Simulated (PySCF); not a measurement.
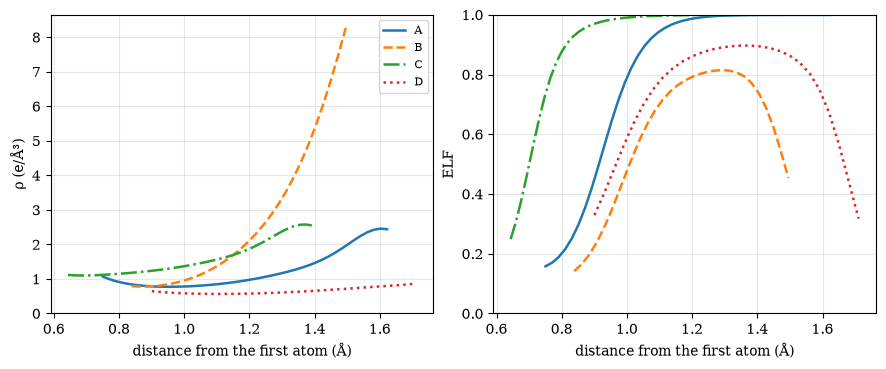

Figure. FGeH3P (SMILES [F][GeH][PH2]) (doublet). Electron density and ELF along straight lines between neighbouring atoms. The curves leave out the atomic cores.

Geometry: GFN2-xTB.

All numbers below come from UKS B3LYP, def2-TZVP-core on Ge, pcH-1 on F H P, non-relativistic, mean-field spin-orbit, GIAO in PySCF 2.14.0, density-fitted response routines.

```yaml
atoms:
  - { symbol: F, position_ang: [1.5674, 1.3711, 0.0766] }
  - { symbol: Ge, position_ang: [0.9402, -0.2587, 0.5623] }
  - { symbol: P, position_ang: [-1.1574, -0.1970, -0.6046] }
  - { symbol: H, position_ang: [1.9917, -1.0439, -0.3912] }
  - { symbol: H, position_ang: [-1.4956, 1.0319, -0.0469] }
  - { symbol: H, position_ang: [-1.8432, -0.9014, 0.3822] }
```

Which curve belongs to which contact (Ge–F, Ge–H, Ge–P and P–H)? The first atom named is at distance zero.

Answer. Curve A: Ge–H (1.62 Å): ρ is about 0.89 e/Å³ halfway; the ELF climbs to about 1 towards the hydrogen. Curve B: Ge–F (1.81 Å): ρ at the midpoint is about 0.79 e/Å³; the ELF peaks at about 0.80 in the valence shell of F, 0.5 Å from its nucleus, and is about 0.25 at the midpoint. Curve C: P–H (1.39 Å): ρ is about 1.1 e/Å³ halfway; the ELF climbs to about 1 towards the hydrogen. Curve D: Ge–P (2.40 Å): ρ is about 0.58 e/Å³ halfway; the ELF peaks at about 0.90 between the atoms (localised, covalent bonding).

The PySCF run behind this (6 atoms in its input) took 49 s (wall time) on one thread of Arm Neoverse V2, with a peak memory of 0.75 GiB. The host was shared with other jobs, which can slow a run.
